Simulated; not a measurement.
# States layer by layer in K/Mo(110)

The density of states of K/Mo(110), projected onto the atoms of each layer (PBE, 6 × 6 k-points in the plane). Symbols along the top name the layers, the dashed line is the Fermi level. The brightest or darkest 1 % of values share one colour.

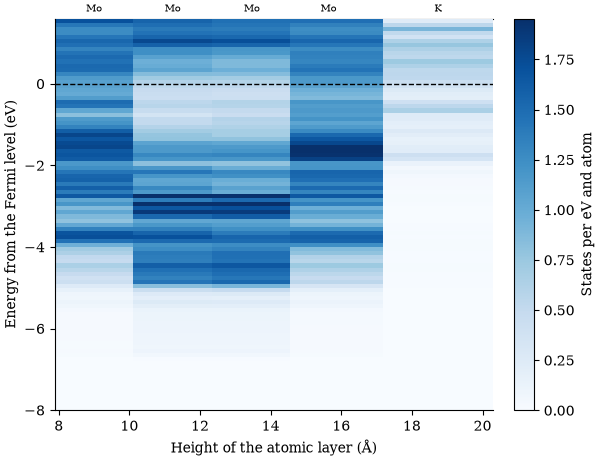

Within 1 eV of the Fermi level the Mo layer at 9.0 Å has the most states, 1.26 per eV and atom, and the K layer at 18.7 Å (one atom a cell, where full layers have four) the fewest, 0.47. There is one K atom to 28.1 Å² of surface. K sits on the upper face alone, in hollows; whether it would rather sit elsewhere isn't told here. The lower face is bare. Only some of the empty bands were computed, so the map stops below the last of them and may lack states near its top.

Cost of the run (relaxation of atoms and DOS, PBE, KMo16, 17 atoms, k-mesh 6×6×1, cutoff 420 eV): 5.1 min of wall time on 4 threads of Arm Neoverse V2, shared host.
